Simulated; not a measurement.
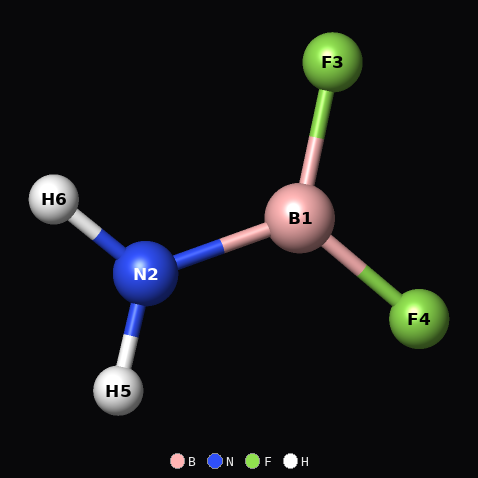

Sticks follow a distance rule. Harmonic vibrations computed with RKS PBE0-D4/def2-TZVP at a stationary point of the same level.

> Is this a minimum or a saddle point?

A minimum: no imaginary frequency, and the lowest mode lies at 379 cm⁻¹.

> List the wavenumbers.

12 modes: 379, 433, 473, 551, 665, 879, 909, 1432, 1459, 1637, 3652, 3756 cm⁻¹.

Time and hardware: the PBE0-D4/def2-TZVP vibrational analysis behind this (6 atoms in its input) took 18 s (wall time) on 4 threads of Arm Neoverse V2. The host was shared, and the program was a development build.
